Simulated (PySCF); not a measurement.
**C5H14Sn (SMILES [H][Sn]([H])([CH3])[CH2]CCC): density, localisation and related maps**

```yaml
atoms:
  - { symbol: Sn, position_ang: [0.7558, 1.9630, 0.7351] }
  - { symbol: H, position_ang: [0.7801, 2.0029, 2.4576] }
  - { symbol: H, position_ang: [2.3845, 1.9343, 0.1738] }
  - { symbol: C, position_ang: [-0.2394, 3.7206, -0.0149] }
  - { symbol: H, position_ang: [0.2524, 4.6271, 0.3644] }
  - { symbol: H, position_ang: [-1.2898, 3.7264, 0.3090] }
  - { symbol: H, position_ang: [-0.2069, 3.7345, -1.1136] }
  - { symbol: C, position_ang: [-0.2587, 0.1663, 0.0876] }
  - { symbol: C, position_ang: [0.3794, -1.1173, 0.6091] }
  - { symbol: C, position_ang: [-0.3507, -2.3966, 0.1986] }
  - { symbol: C, position_ang: [-0.3363, -2.6746, -1.2970] }
  - { symbol: H, position_ang: [-1.3072, 0.2438, 0.4233] }
  - { symbol: H, position_ang: [-0.2791, 0.1871, -1.0140] }
  - { symbol: H, position_ang: [1.4275, -1.1799, 0.2629] }
  - { symbol: H, position_ang: [0.4335, -1.0819, 1.7109] }
  - { symbol: H, position_ang: [0.1043, -3.2490, 0.7314] }
  - { symbol: H, position_ang: [-1.3952, -2.3427, 0.5549] }
  - { symbol: H, position_ang: [-0.8101, -3.6402, -1.5303] }
  - { symbol: H, position_ang: [-0.8766, -1.9009, -1.8643] }
  - { symbol: H, position_ang: [0.6949, -2.7086, -1.6851] }
```

Geometry: PBE0-D3(BJ)/def2-SVP; core potentials replace the inner electrons of Sn.

These are results of PySCF, wB97X-D/def2-SVPD, SCF density, gas phase, scalar-relativistic core potentials on the heavy atoms, not measurements.

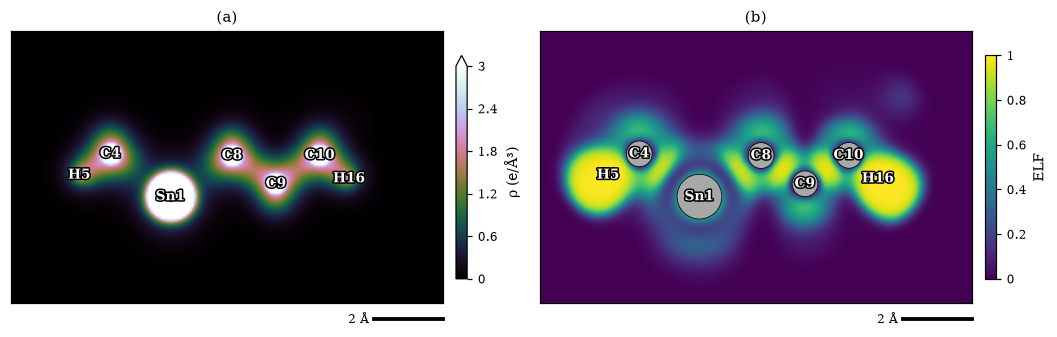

Figure 1. (a) electron density; (b) ELF on the plane of atoms Sn1, C8 and C9. Grey discs cover the atomic cores in the ELF map.

Q: What does the map show?

A: The plane passes through Sn, C and H nuclei.
C–C (1.53 Å): ρ is about 1.6 e/Å³ halfway; the ELF peaks at about 0.95 between the atoms (a shared electron pair).
C–Sn (2.15 Å): ρ is about 0.68 e/Å³ halfway; the ELF peaks at about 0.90 in the valence shell of C, 0.7 Å from its nucleus, and drops to about 0.15 between the two atoms.
C–H (1.10 Å): ρ at the midpoint is about 1.9 e/Å³; the ELF climbs to about 1 towards the hydrogen, as it does in any bond to H (an ordinary covalent bond to hydrogen).

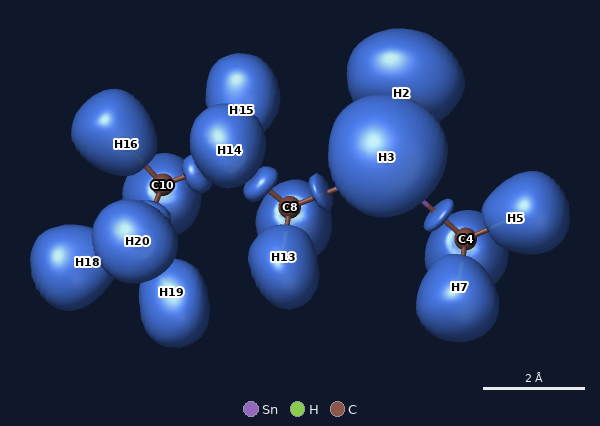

Figure 2. Isosurface of the electron localisation function at 0.85 (blue), seen across its widest extent. Only the valence region is drawn (cores and ρ < 0.01 e/Å³ removed).

Q: Identify the bonds, lone pairs and shells in this picture.

A: At this value the surface marks out three regions between bonded C–C atoms (shared pairs), 14 regions around hydrogen nuclei and two lobes of the valence shell of C pointing towards Sn (polar bonds).


C–C (1.52 Å): the ELF peaks at about 0.95 between the atoms; localised, covalent bonding.

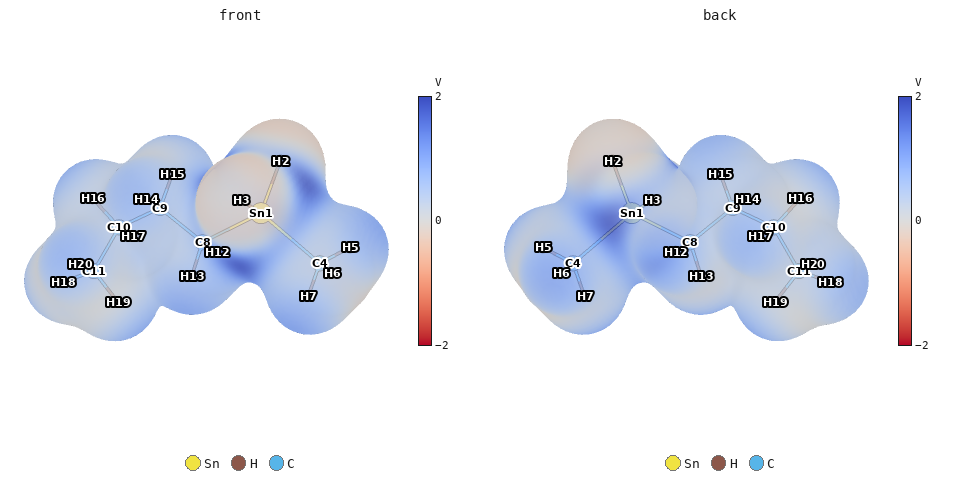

Figure 3. The electrostatic potential painted on the density surface at 0.004 e/bohr³, seen from the front and from behind; red is negative and blue positive.

Q: Describe the electrostatic potential map.

A: The most negative region (about −0.2 V) lies over H2 and H3, the most positive (about +1.8 V) over Sn1.

Q: What dipole moment does the calculation give?

A: Its dipole moment is 0.82 D.

Time and hardware: the TDDFT wB97X-D/def2-SVPD run behind this (20 atoms in its input) took 3.2 min on one thread of AMD EPYC, with a peak memory of 1.2 GiB. The host was shared, so the time is rough.
